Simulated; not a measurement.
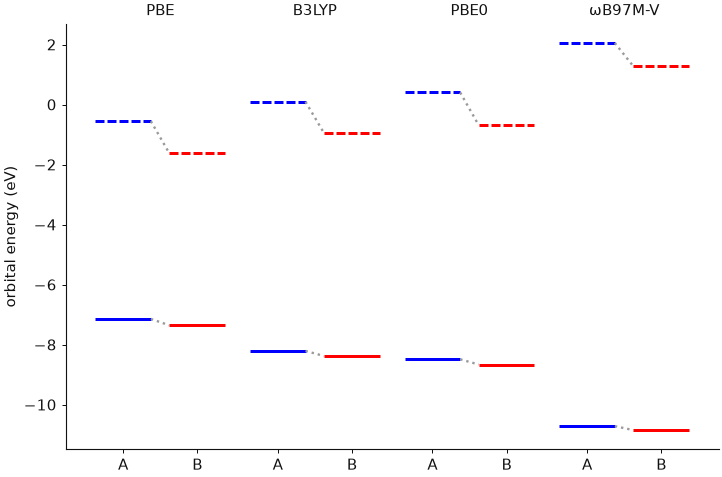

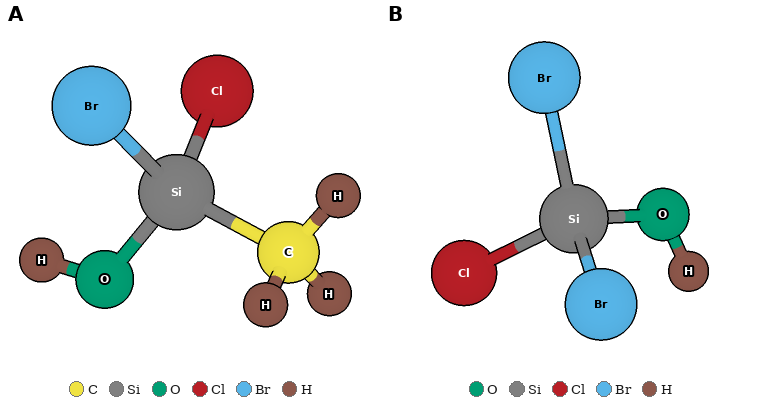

One change: A, CH₄BrClOSi (SMILES C[Si@](O)(Cl)Br), becomes B, SiHOBr₂Cl (SMILES O[Si](Cl)(Br)Br). CH₃ on Si is replaced by Br. HOMO (solid) and LUMO (dashed) computed in def2-TZVPP at PBE0-D4/def2-TZVP geometries, both minima by their frequencies, gas phase. Empty levels above zero depend strongly on the basis.

What does the change do to HOMO and LUMO?

Answer. PBE: the HOMO falls by 0.21 eV, the LUMO falls by 1.08 eV, and the separation goes from 6.59 to 5.73 eV. B3LYP: the HOMO falls by 0.17 eV, the LUMO falls by 1.05 eV, and the separation goes from 8.30 to 7.42 eV. PBE0: the HOMO falls by 0.18 eV, the LUMO falls by 1.09 eV, and the separation goes from 8.89 to 7.97 eV. ωB97M-V: the HOMO falls by 0.13 eV, the LUMO falls by 0.78 eV, and the separation goes from 12.77 to 12.12 eV.

Do the functionals agree on the effect?

Answer. They agree on the direction for both levels; the HOMO shift lies between −0.21 and −0.13 eV and the LUMO shift between −1.09 and −0.78 eV, while the separations themselves differ by up to 6.4 eV between functionals.
